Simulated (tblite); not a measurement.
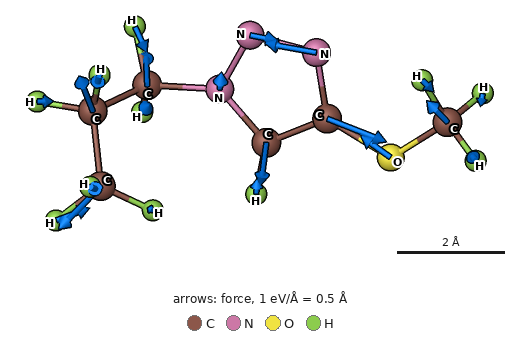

Starting geometry of C6H11N3O with the computed forces as blue arrows. The picture is a ball-and-stick view, seen at a tilt.

These are results of tblite, GFN2-xTB geometry optimisation, gas phase, not measurements. 

Q: Is this structure relaxed? If not, where do the atoms go?

A: It isn't relaxed: the largest force vector, on a C atom, is 2.72 eV/Å. The final displacements have little in common with the starting forces (cosine between the two patterns 0.18). An H atom moves most after the best rigid fit: 0.78 Å. Largest moves by element: H 0.78 Å, C 0.17 Å, N 0.13 Å, O 0.11 Å. Among the contacts that change: C–O 1.405 → 1.343 Å, C–H 1.138 → 1.093 Å, N–N 1.330 → 1.288 Å, C–C 1.494 → 1.533 Å. Bond angles that change, for instance: H–C–H 102.0° → 108.4°, C–C–H 113.6° → 108.0°, C–C–H 116.3° → 110.8°. Among other motions, torsion angles change about C–C by about 45°, C–O by about 35°. Over 104 geometry steps the energy falls by 62.8 kJ/mol.

Cost: the GFN2-xTB geometry optimisation behind this (21 atoms in its input) took 0.72 s (wall time) on one thread of Arm Neoverse V2, with a peak memory of 0.18 GiB. The host was shared with other jobs.
